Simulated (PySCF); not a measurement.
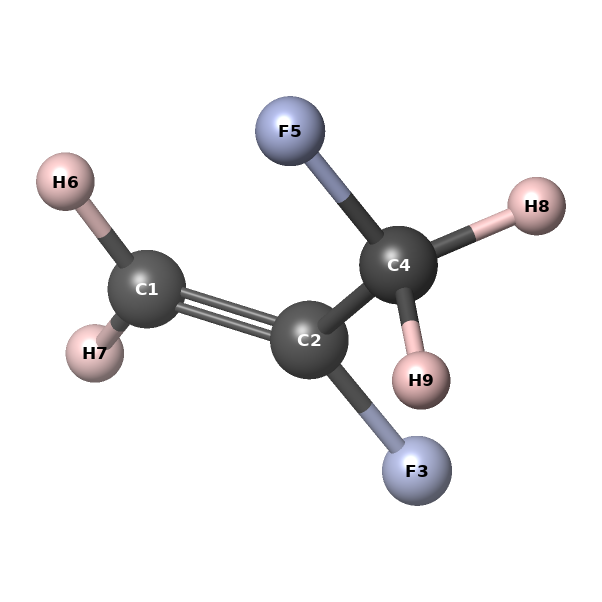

The computed structure is the end point of a PBE0-D3(BJ)/def2-SVP optimisation. No frequency run is at hand to confirm it as a minimum. Properties computed with PBE0/pcJ-1 indirect spin-spin coupling, non-relativistic, gas phase (PySCF 2.14.0). Isotopes: 13C, 19F, 1H.

Give the spin–spin coupling constants of these pairs, with the number of bonds between them: C1/H7, C1/C2, C2/C4, C4/F5, C1/F3, C1/C4, C2/H6, C2/H9, F5/H9, C1/H9, C1/H8, F3/H7, F3/H8, F3/H9.

```tsv
pair	bonds apart	J (Hz)
C1, H7	1	163.0
C1, C2	1	96.7
C2, C4	1	61.7
C4, F5	1	−238.0
C1, F3	2	13.7
C1, C4	2	4.7
C2, H6	2	6.1
C2, H9	2	−8.4
F5, H9	2	51.5
C1, H9	3	4.3
C1, H8	3	4.3
F3, H7	3	13.7
F3, H8	3	−4.8
F3, H9	3	−4.9
```

Density functionals are unreliable for couplings to fluorine, so those rows may be far off.

Time and hardware: the PBE0/pcJ-1 indirect spin-spin coupling run behind this (9 atoms in its input) took 16 s of wall time on one thread of Intel Xeon 6975P-C, with a peak memory of 0.73 GiB. The host was shared, so the time is rough.
